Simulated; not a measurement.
# H9N3OSi2: molecular dynamics, part 2 of 3

The plan is to follow the molecule's vibrations and see whether its bonds hold. The start is relaxed first. Runs: 100 steps of 1 fs at constant energy, with velocities drawn for 300 K; 100 steps of 0.25 fs under a Langevin thermostat at 1000 K; 100 steps of 0.5 fs at constant energy, with velocities drawn for 2000 K. SMILES of the start: N[Si](N)(N)O[SiH3].

RKS B3LYP/6-31G*. Earlier steps stand in the parts before.

## Step 7: Snapshots as a file

Extended XYZ, with forces in eV/Å:

```xyz
15
time_fs=14.0 T=185 dE=0.1963
Si   -0.097   -0.153   -0.158   -0.415   -0.767   -0.160
O    -0.299   -0.696    1.400    0.473   -0.020    0.235
Si   -1.218   -0.315    2.694   -0.670    0.454    0.496
H    -2.691   -0.478    2.402    0.337    0.058    0.035
H    -0.912   -1.190    3.862    0.117   -0.034   -0.156
H    -0.985    1.108    3.124   -0.064   -0.220   -0.044
N     1.574    0.235   -0.268    0.538    0.379   -0.561
H     2.268   -0.102    0.377   -0.104   -0.327    0.404
H     2.064    0.691   -1.040   -0.650   -0.177    0.120
N    -0.978    1.201   -0.676    0.456    0.344    0.035
H    -1.971    1.071   -0.807   -0.054    0.396   -0.124
H    -0.628    2.146   -0.544   -0.478   -0.137   -0.019
N    -0.938   -1.467   -0.963    0.683    0.410   -0.103
H    -0.906   -2.321   -0.412    0.052   -0.093   -0.376
H    -0.680   -1.618   -1.939   -0.221   -0.265    0.218
15
time_fs=29.0 T=141 dE=0.2721
Si   -0.079   -0.152   -0.167   -0.684    0.529    0.092
O    -0.246   -0.681    1.409    0.063    0.484    0.346
Si   -1.245   -0.348    2.680    0.068    0.067   -0.130
H    -2.688   -0.650    2.362    0.293    0.028    0.118
H    -0.747   -1.228    3.769   -0.210    0.070    0.155
H    -1.164    1.093    3.102   -0.032   -0.229   -0.001
N     1.596    0.229   -0.288   -0.154   -0.965    1.242
H     2.248   -0.087    0.457   -0.611    0.448   -1.058
H     1.965    0.811   -1.006    0.486    0.320   -0.376
N    -0.961    1.244   -0.716    0.012   -0.800    0.008
H    -1.931    1.143   -0.990    0.089   -0.198    0.002
H    -0.739    2.205   -0.564    0.410    0.497    0.217
N    -0.981   -1.449   -0.871    0.196   -1.436   -0.525
H    -1.065   -2.258   -0.231    0.132    0.699   -0.541
H    -0.843   -1.818   -1.821   -0.057    0.486    0.452
15
time_fs=43.0 T=158 dE=0.2437
Si   -0.107   -0.133   -0.169    0.428   -0.860    0.681
O    -0.185   -0.616    1.451   -0.121    0.415   -0.197
Si   -1.258   -0.382    2.669   -0.746    0.068    0.666
H    -2.678   -0.851    2.355    0.580    0.236   -0.066
H    -0.846   -1.175    3.866    0.108    0.014   -0.162
H    -1.353    1.055    3.143    0.058   -0.329   -0.282
N     1.578    0.206   -0.316   -1.249    0.569   -1.217
H     2.223   -0.131    0.349    0.921   -0.343    0.673
H     1.938    0.844   -1.023    0.025   -0.377    0.364
N    -0.908    1.246   -0.737   -0.409    1.149   -0.140
H    -1.829    1.197   -1.159    0.050   -0.144    0.169
H    -0.674    2.208   -0.481    0.076   -0.546   -0.141
N    -0.973   -1.469   -0.840    0.222    0.775   -0.184
H    -1.134   -2.261   -0.263   -0.011   -0.678    0.652
H    -1.050   -1.726   -1.798    0.070    0.051   -0.816
15
time_fs=57.0 T=149 dE=0.2597
Si   -0.123   -0.150   -0.135   -0.146    0.398   -0.375
O    -0.138   -0.508    1.485   -0.304   -0.161    0.503
Si   -1.278   -0.417    2.682   -0.542    0.405   -0.591
H    -2.601   -0.991    2.141    0.609    0.229    0.517
H    -0.807   -1.164    3.890   -0.109    0.094   -0.181
H    -1.504    1.052    3.013   -0.005   -0.592    0.109
N     1.529    0.181   -0.361    1.876   -0.135    0.234
H     2.280   -0.246    0.199   -0.807    0.135   -0.172
H     1.968    0.722   -1.097   -0.509   -0.042   -0.177
N    -0.876    1.280   -0.768    0.330   -1.300    0.253
H    -1.821    1.251   -1.110   -0.241    0.351    0.088
H    -0.501    2.169   -0.503   -0.149    0.529   -0.067
N    -0.957   -1.480   -0.847   -0.160   -0.309   -0.234
H    -1.005   -2.382   -0.343    0.029    0.793   -0.842
H    -1.109   -1.501   -1.867    0.130   -0.394    0.934
15
time_fs=71.0 T=198 dE=0.1776
Si   -0.128   -0.151   -0.111    0.491    0.388   -0.330
O    -0.119   -0.408    1.544   -0.175   -0.043   -0.675
Si   -1.301   -0.439    2.675   -1.199   -0.237    0.944
H    -2.575   -1.196    2.229    0.765    0.495    0.121
H    -0.774   -1.173    3.875   -0.049    0.155   -0.218
H    -1.743    0.944    3.154    0.255   -0.525   -0.342
N     1.543    0.157   -0.409   -0.402    0.041    0.299
H     2.263   -0.373    0.052    0.221   -0.096    0.047
H     1.788    0.449   -1.336    0.328    0.015   -0.418
N    -0.855    1.269   -0.784   -0.450    0.197    0.221
H    -1.867    1.398   -0.825    0.346   -0.188   -0.023
H    -0.397    2.170   -0.643   -0.058   -0.372    0.036
N    -0.956   -1.474   -0.866   -0.101    1.014    0.924
H    -0.784   -2.405   -0.579    0.181   -1.008    0.463
H    -1.084   -1.439   -1.848   -0.154    0.165   -1.048
15
time_fs=86.0 T=131 dE=0.2925
Si   -0.103   -0.131   -0.105    0.489   -0.224   -0.076
O    -0.133   -0.310    1.547   -0.578   -0.222    0.308
Si   -1.339   -0.476    2.703   -0.134   -0.006   -0.474
H    -2.503   -1.332    2.159    0.658    0.515    0.402
H    -0.704   -1.145    3.884   -0.212    0.112   -0.142
H    -1.883    0.890    3.121    0.218   -0.605   -0.166
N     1.584    0.132   -0.488   -0.854    0.042   -1.108
H     2.217   -0.444    0.040    0.507   -0.235   -0.027
H     1.717    0.038   -1.520    0.321    0.012    1.204
N    -0.861    1.236   -0.774    0.015    1.220   -0.095
H    -1.820    1.467   -0.581   -0.539   -0.272   -0.053
H    -0.337    2.106   -0.689    0.131   -0.250   -0.058
N    -0.964   -1.453   -0.850    0.458   -1.072   -1.128
H    -0.572   -2.410   -0.735   -0.408    0.842    0.257
H    -1.057   -1.339   -1.886   -0.071    0.141    1.155
15
time_fs=100.0 T=129 dE=0.2969
Si   -0.066   -0.122   -0.108   -0.683    0.590   -0.461
O    -0.193   -0.241    1.556    0.536   -0.286   -0.276
Si   -1.346   -0.509    2.709   -0.951    0.114   -0.146
H    -2.455   -1.445    2.174    0.686    0.531    0.390
H    -0.755   -1.111    3.954   -0.016    0.116   -0.332
H    -1.996    0.825    3.079    0.268   -0.620   -0.083
N     1.605    0.075   -0.566    0.407   -0.292    2.259
H     2.277   -0.379    0.075   -0.457    0.534   -0.132
H     1.886   -0.225   -1.464   -0.030   -0.243   -1.430
N    -0.889    1.271   -0.760    0.044   -0.860    0.200
H    -1.880    1.390   -0.547    0.408    0.214   -0.095
H    -0.355    2.126   -0.760   -0.138    0.345    0.046
N    -0.934   -1.440   -0.821    0.161    0.733    1.196
H    -0.626   -2.377   -0.703    0.179   -0.897    0.051
H    -1.238   -1.248   -1.742   -0.413    0.020   -1.188
```

Reading of run 1. The temperature starts at 300 K and averages 173 K in the second half, where it ranges from 127 to 213 K. About half is expected from a start at a minimum: kinetic energy passes into potential energy until both shares match. The total energy strays from its start by at most 0.61 meV/atom, 3.2 % of the mean kinetic energy, fair for a step of 1 fs. The bonds all hold.

## Step 8: Run 2

100 steps of 0.25 fs under a Langevin thermostat at 1000 K, starting from the last frame of an earlier run, with new velocities.

File input.yaml:

```yaml
crystal:
  periodic: [false, false, false]
  atoms:
    - { symbol: Si, position_ang: [-0.066253, -0.122427, -0.108204] }
    - { symbol: O, position_ang: [-0.192745, -0.241321, 1.555919] }
    - { symbol: Si, position_ang: [-1.34562, -0.509541, 2.709291] }
    - { symbol: H, position_ang: [-2.455156, -1.445433, 2.174421] }
    - { symbol: H, position_ang: [-0.755196, -1.110773, 3.954413] }
    - { symbol: H, position_ang: [-1.996447, 0.8253, 3.078704] }
    - { symbol: "N", position_ang: [1.605068, 0.074651, -0.565834] }
    - { symbol: H, position_ang: [2.276788, -0.379093, 0.075166] }
    - { symbol: H, position_ang: [1.885886, -0.22542, -1.463869] }
    - { symbol: "N", position_ang: [-0.889002, 1.271165, -0.760074] }
    - { symbol: H, position_ang: [-1.880439, 1.389656, -0.547337] }
    - { symbol: H, position_ang: [-0.355497, 2.125511, -0.759621] }
    - { symbol: "N", position_ang: [-0.934544, -1.44005, -0.821431] }
    - { symbol: H, position_ang: [-0.625765, -2.376689, -0.702655] }
    - { symbol: H, position_ang: [-1.237847, -1.247596, -1.741564] }
basis:
  gaussian: { orbitals: "6-31G*" }
hamiltonian:
  xc: b3lyp
md:
  timestep: 0.25
  n_steps: 100
  ensemble: nvt_langevin
  temperature: 1000.0
  initial_velocities: maxwell_boltzmann
  seed: 959404
  friction: 0.001
```

On the command line:

```bash
$ dft run input.yaml --threads 2 --pin off --max-ram 3072MiB --backend cpu --events-out ev --progress --plain --runs-dir out
```

Output, cut to the lines that bear on the results:

```text
Warning: RAYON_NUM_THREADS=2 ignored (pool sized by the plan → 2); use --threads N
[...]
Functional definition: B3LYP
[...]
1276 factors; integrals over basis functions are off by at most 5.2e-4 eV
[...]
mean field -22423.26547126 eV, -824.0398070334 hartree, gradient 8.4e-6 eV, S^2 0.000000; 0 other end points of the search recorded, 0 dependent functions left out
[...]
md step    24: t =     6.00 fs  T =   613.4 K  F+E_penalty+E_count = -22422.66645647 eV  E_kin = 1.189272 eV  (30 SCF iters)
[...]
md step    36: t =     9.00 fs  T =   676.7 K  F+E_penalty+E_count = -22422.80076544 eV  E_kin = 1.312105 eV  (30 SCF iters)
[...]
md step    47: t =    11.75 fs  T =   572.1 K  F+E_penalty+E_count = -22422.60665037 eV  E_kin = 1.109286 eV  (31 SCF iters)
md step    48: t =    12.00 fs  T =   590.9 K  F+E_penalty+E_count = -22422.63921914 eV  E_kin = 1.145663 eV  (31 SCF iters)
```

## Step 9: The output, continued: dynamics from the last frame of an earlier run

The log, continued, cut to the lines that bear on the results:

```text
md step    49: t =    12.25 fs  T =   593.8 K  F+E_penalty+E_count = -22422.67270178 eV  E_kin = 1.151271 eV  (30 SCF iters)
[...]
md step    62: t =    15.50 fs  T =   623.7 K  F+E_penalty+E_count = -22422.73853794 eV  E_kin = 1.209298 eV  (30 SCF iters)
[...]
md step    75: t =    18.75 fs  T =   645.9 K  F+E_penalty+E_count = -22422.73930380 eV  E_kin = 1.252410 eV  (31 SCF iters)
[...]
Atom 11 at    -0.239935     1.940488    -0.775612 Å, force    -0.368691    -0.248958     0.059494 eV/Å
Atom 12 at    -0.749215    -1.598208    -0.802728 Å, force    -0.918782    -1.516108     0.279025 eV/Å
Atom 13 at    -1.136383    -2.461876    -0.406351 Å, force     0.603346     0.547929     0.188376 eV/Å
Atom 14 at    -1.242424    -1.435059    -1.670354 Å, force     0.201214     0.350474    -0.149919 eV/Å
Dipole moment:    -0.451236    -0.126708    -0.214587 e Å
```

Wall time 8.1 min (2 threads of Arm Neoverse V2, shared host); peak memory 0.29 GiB.

## Step 10: The trajectory

The trajectory, every 8 steps (energies from step 0):

```
time (fs)  T (K)  potential energy change (meV/atom)
      0.0    933                                 0.0
      2.0    803                                17.1
      4.0    729                                25.2
      6.0    613                                39.9
      8.0    647                                33.6
     10.0    600                                38.8
     12.0    591                                41.8
     14.0    655                                33.4
     16.0    634                                34.8
     18.0    670                                32.7
     20.0    582                                42.2
     22.0    642                                33.7
     24.0    566                                44.3
     25.0    497                                52.0
```

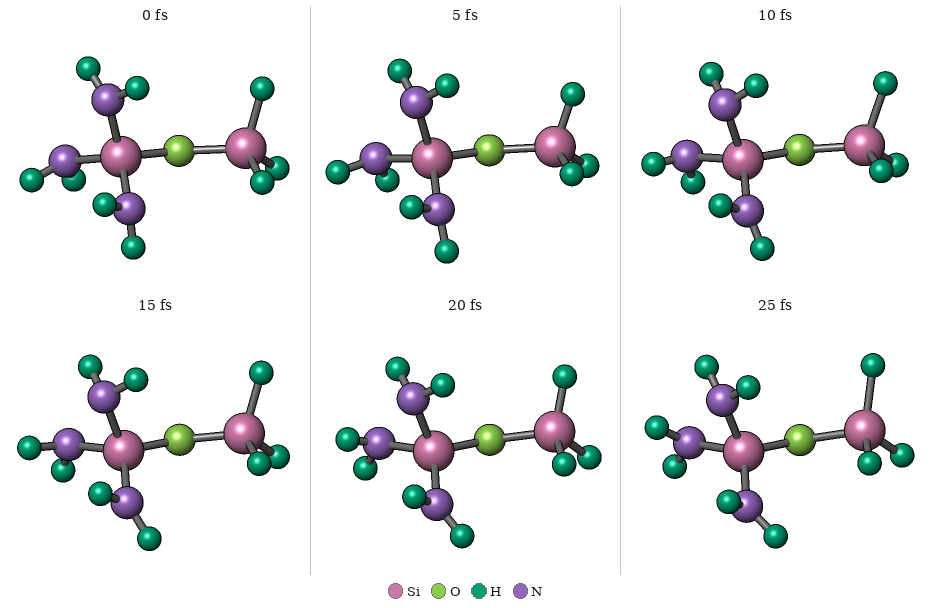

Six frames of the run, seen from a free direction. Sticks join atoms within a bonding distance in each frame.

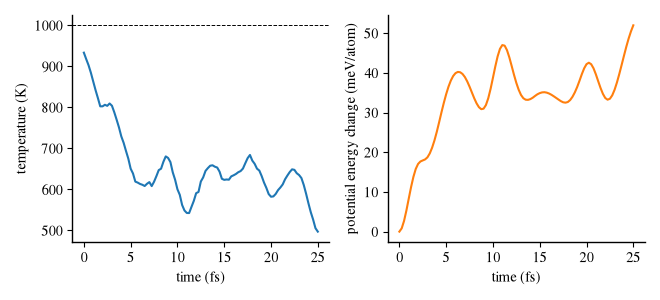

Traces against time; each panel has its own scale. The dashed line is the set temperature.

## Step 11: Frames from the trajectory

Extended XYZ, with forces in eV/Å:

```xyz
15
time_fs=3.5 T=770 dE=0.3173
Si   -0.046   -0.155   -0.075   -1.396    1.389   -1.529
O    -0.189   -0.232    1.569    0.762   -0.333   -0.197
Si   -1.368   -0.479    2.684    0.364   -2.374   -0.143
H    -2.516   -1.301    2.165    0.427   -0.181    0.051
H    -0.792   -1.067    3.943   -0.030   -0.029   -0.377
H    -2.001    0.682    3.038   -1.040    2.603    0.739
N     1.589    0.115   -0.554    0.372   -0.478    1.865
H     2.186   -0.416    0.102    0.208    0.451   -0.833
H     1.806   -0.068   -1.521    0.179   -0.225   -0.182
N    -0.879    1.234   -0.791    1.787   -0.238    0.268
H    -1.815    1.423   -0.513   -0.951    0.182    0.208
H    -0.309    2.088   -0.708   -0.452   -0.412   -0.089
N    -0.905   -1.447   -0.816   -0.715   -1.901   -1.732
H    -0.756   -2.481   -0.749    0.059    1.401    0.431
H    -1.205   -1.284   -1.813    0.424    0.142    1.519
15
time_fs=7.2 T=608 dE=0.5679
Si   -0.030   -0.186   -0.049   -2.186    1.621   -2.106
O    -0.182   -0.222    1.582    0.785   -0.406   -0.054
Si   -1.389   -0.454    2.657   -0.512    0.720    0.938
H    -2.536   -1.179    2.161   -0.356   -0.891   -0.466
H    -0.841   -1.030    3.894    0.157   -0.297    0.111
H    -2.087    0.789    3.066    0.301    0.420   -0.003
N     1.571    0.155   -0.525    0.322    0.134   -2.405
H     2.144   -0.417    0.051    1.543   -0.534    0.009
H     1.752    0.053   -1.611   -0.278    0.003    3.176
N    -0.857    1.193   -0.823   -1.149    0.306    1.306
H    -1.815    1.474   -0.462    1.318   -0.801   -0.666
H    -0.292    2.024   -0.665    0.177    0.127   -0.196
N    -0.877   -1.466   -0.823   -0.152   -0.620    0.597
H    -0.875   -2.463   -0.739    0.351   -0.491    0.737
H    -1.135   -1.287   -1.763   -0.321    0.707   -0.979
15
time_fs=10.8 T=549 dE=0.6908
Si   -0.025   -0.208   -0.034   -1.989    1.564   -2.067
O    -0.171   -0.215    1.595    0.561   -0.443    0.059
Si   -1.410   -0.429    2.634   -1.705    1.995    1.409
H    -2.578   -1.169    2.121    0.100   -0.410   -0.280
H    -0.881   -1.033    3.864    0.106   -0.237    0.177
H    -2.151    0.960    3.097    1.135   -1.425   -0.618
N     1.558    0.190   -0.507    1.280   -1.283    6.140
H     2.250   -0.437   -0.024   -0.462    0.988   -0.840
H     1.684    0.171   -1.430    0.825   -0.103   -4.845
N    -0.840    1.159   -0.843    0.967    0.142    0.852
H    -1.727    1.444   -0.470   -0.942   -0.286    0.002
H    -0.264    1.980   -0.638    0.168   -0.030   -0.381
N    -0.854   -1.487   -0.825   -0.141    0.023   -0.081
H    -0.953   -2.469   -0.644    0.151   -0.282    0.156
H    -1.099   -1.230   -1.781   -0.053   -0.213    0.316
15
time_fs=14.2 T=653 dE=0.5061
Si   -0.026   -0.223   -0.028   -1.436    1.042   -1.662
O    -0.155   -0.212    1.609    0.129   -0.444    0.063
Si   -1.439   -0.397    2.617   -1.376    0.691    1.109
H    -2.602   -1.214    2.047    0.681    0.312    0.114
H    -0.921   -1.068    3.850   -0.148    0.077   -0.162
H    -2.089    0.984    3.054    0.715   -1.161   -0.484
N     1.558    0.214   -0.459    1.948   -0.207   -2.476
H     2.336   -0.366   -0.162    0.095   -0.004    0.301
H     1.678    0.285   -1.540   -0.478   -0.029    2.455
N    -0.816    1.127   -0.859    0.535    0.460    0.970
H    -1.727    1.377   -0.486   -0.341   -0.137   -0.214
H    -0.219    1.938   -0.640   -0.289   -0.133   -0.396
N    -0.832   -1.514   -0.825   -0.281   -0.869    0.119
H    -1.008   -2.501   -0.535    0.245    1.377   -0.760
H    -1.097   -1.193   -1.778    0.000   -0.974    1.022
15
time_fs=17.8 T=684 dE=0.4874
Si   -0.031   -0.234   -0.029   -0.320    0.648   -0.668
O    -0.137   -0.211    1.625   -0.390   -0.494   -0.189
Si   -1.475   -0.364    2.606    1.072   -2.242    0.048
H    -2.544   -1.228    1.986    0.148    0.346    0.044
H    -0.988   -1.101    3.828   -0.250    0.254   -0.185
H    -1.963    0.901    2.972   -0.746    1.583    0.399
N     1.571    0.235   -0.426    1.548   -0.052   -2.091
H     2.425   -0.293   -0.280   -0.172   -0.248    0.761
H     1.629    0.398   -1.470   -0.421    0.069    1.379
N    -0.788    1.100   -0.866   -1.334    0.071    0.868
H    -1.766    1.299   -0.535    1.227   -0.006   -0.631
H    -0.186    1.896   -0.682   -0.325    0.500   -0.104
N    -0.809   -1.545   -0.823    1.324    1.116    1.919
H    -1.043   -2.433   -0.493   -0.433   -1.557    0.259
H    -1.116   -1.246   -1.696   -0.929    0.013   -1.809
15
time_fs=21.5 T=625 dE=0.5428
Si   -0.036   -0.244   -0.036    1.235    0.750    0.553
O    -0.119   -0.213    1.640   -0.984   -0.626   -0.370
Si   -1.512   -0.338    2.594    2.396   -1.228   -0.368
H    -2.474   -1.196    1.927   -0.820   -0.088   -0.361
H    -1.090   -1.094    3.793   -0.126    0.096    0.311
H    -1.907    0.983    2.920   -0.817    1.235    0.353
N     1.596    0.252   -0.403    0.480   -0.997    1.598
H     2.487   -0.237   -0.326   -0.507   -0.178    0.429
H     1.528    0.556   -1.324    0.160    0.852   -2.244
N    -0.765    1.075   -0.867    1.406   -0.015   -0.236
H    -1.712    1.223   -0.662   -1.672    0.678    0.128
H    -0.182    1.897   -0.731   -0.550    0.258   -0.029
N    -0.773   -1.569   -0.809   -1.219   -1.104   -0.793
H    -1.113   -2.471   -0.445    0.450    0.779   -0.213
H    -1.207   -1.325   -1.730    0.566   -0.413    1.243
15
time_fs=25.0 T=497 dE=0.7798
Si   -0.035   -0.250   -0.040    2.042    0.607    0.975
O    -0.111   -0.219    1.651   -1.355   -0.693   -0.290
Si   -1.540   -0.320    2.583    1.555    1.513   -0.538
H    -2.486   -1.166    1.830   -0.570    0.216   -0.053
H    -1.196   -1.069    3.795   -0.059    0.007    0.463
H    -1.949    1.192    2.917    0.009   -1.686   -0.300
N     1.622    0.262   -0.374   -2.108    1.694   -2.742
H     2.493   -0.214   -0.315    0.565   -0.582   -0.041
H     1.466    0.762   -1.363    1.228   -1.629    2.643
N    -0.739    1.052   -0.869   -1.897    1.531   -0.285
H    -1.765    1.212   -0.787    1.073   -0.111   -0.209
H    -0.240    1.940   -0.776   -0.369   -0.249    0.059
N    -0.749   -1.598   -0.803   -0.919   -1.516    0.279
H    -1.136   -2.462   -0.406    0.603    0.548    0.188
H    -1.242   -1.435   -1.670    0.201    0.350   -0.150
```

On run 2: Against a set 1000 K the second half averages 623 K with a spread of 40 K; 37 meV/atom has gone into potential energy, and a thermostat that acts over some 1000 fs has not made it up in 25 fs. The bonds all hold.

## Step 12: Run 3

100 steps of 0.5 fs at constant energy, with velocities drawn for 2000 K, from the relaxed start.

File input.yaml:

```yaml
crystal:
  periodic: [false, false, false]
  atoms:
    - { symbol: Si, position_ang: [-0.133615, -0.192482, -0.153808] }
    - { symbol: O, position_ang: [-0.301657, -0.704033, 1.421853] }
    - { symbol: Si, position_ang: [-1.209686, -0.267143, 2.727975] }
    - { symbol: H, position_ang: [-2.669138, -0.295033, 2.427422] }
    - { symbol: H, position_ang: [-0.934106, -1.231592, 3.824748] }
    - { symbol: H, position_ang: [-0.868281, 1.101702, 3.207979] }
    - { symbol: "N", position_ang: [1.537868, 0.240005, -0.251861] }
    - { symbol: H, position_ang: [2.197089, -0.280572, 0.314281] }
    - { symbol: H, position_ang: [1.941695, 0.481484, -1.148885] }
    - { symbol: "N", position_ang: [-0.989565, 1.209531, -0.646323] }
    - { symbol: H, position_ang: [-1.98109, 1.177947, -0.840846] }
    - { symbol: H, position_ang: [-0.667071, 2.133923, -0.394502] }
    - { symbol: "N", position_ang: [-0.828182, -1.480136, -1.077365] }
    - { symbol: H, position_ang: [-0.705926, -2.428447, -0.742807] }
    - { symbol: H, position_ang: [-0.785534, -1.445853, -2.088962] }
basis:
  gaussian: { orbitals: "6-31G*" }
hamiltonian:
  xc: b3lyp
md:
  timestep: 0.5
  n_steps: 100
  ensemble: nve
  temperature: 2000.0
  initial_velocities: maxwell_boltzmann
  seed: 366215
```

On the command line:

```bash
$ dft run input.yaml --threads 2 --pin off --max-ram 3072MiB --backend cpu --events-out ev --progress --plain --runs-dir out
```

Output, cut to the lines that bear on the results:

```text
Warning: RAYON_NUM_THREADS=2 ignored (pool sized by the plan → 2); use --threads N
[...]
Functional definition: B3LYP
[...]
1273 factors; integrals over basis functions are off by at most 7.6e-4 eV
[...]
mean field -22423.56243486 eV, -824.0507202444 hartree, gradient 7.1e-6 eV, S^2 0.000000; 0 other end points of the search recorded, 0 dependent functions left out
[...]
md step    36: t =    18.00 fs  T =  1238.9 K  F+E_penalty+E_count = -22422.27484579 eV  E_kin = 2.081870 eV  conserved = -22420.19297564 eV  (30 SCF iters)
[...]
md step    47: t =    23.50 fs  T =  1011.5 K  F+E_penalty+E_count = -22421.89446473 eV  E_kin = 1.699655 eV  conserved = -22420.19480930 eV  (29 SCF iters)
md step    48: t =    24.00 fs  T =  1002.4 K  F+E_penalty+E_count = -22421.88091768 eV  E_kin = 1.684468 eV  conserved = -22420.19644928 eV  (30 SCF iters)
```

## Step 13: The output, continued: dynamics from the start

Output, continued, cut to the lines that bear on the results:

```text
md step    49: t =    24.50 fs  T =   936.1 K  F+E_penalty+E_count = -22421.76919153 eV  E_kin = 1.572925 eV  conserved = -22420.19626691 eV  (31 SCF iters)
[...]
md step    62: t =    31.00 fs  T =   717.8 K  F+E_penalty+E_count = -22421.39178686 eV  E_kin = 1.206106 eV  conserved = -22420.18568127 eV  (30 SCF iters)
[...]
Atom 11 at    -1.544946     1.920248    -0.046408 Å, force     0.851886    -1.112522    -0.881657 eV/Å
Atom 12 at    -0.707623    -1.328099    -1.266053 Å, force    -1.523214    -3.991173     3.694328 eV/Å
Atom 13 at    -0.543597    -2.342018    -0.875226 Å, force    -0.415171     2.381287    -1.023491 eV/Å
Atom 14 at    -0.271639    -1.308176    -2.114118 Å, force     1.481220     0.067562    -3.147349 eV/Å
Dipole moment:     0.215334    -0.138562    -0.149955 e Å
```

It took 8 min on 2 threads of Arm Neoverse V2, shared host; peak memory 0.29 GiB.

(Continued in part 3 of 3.)
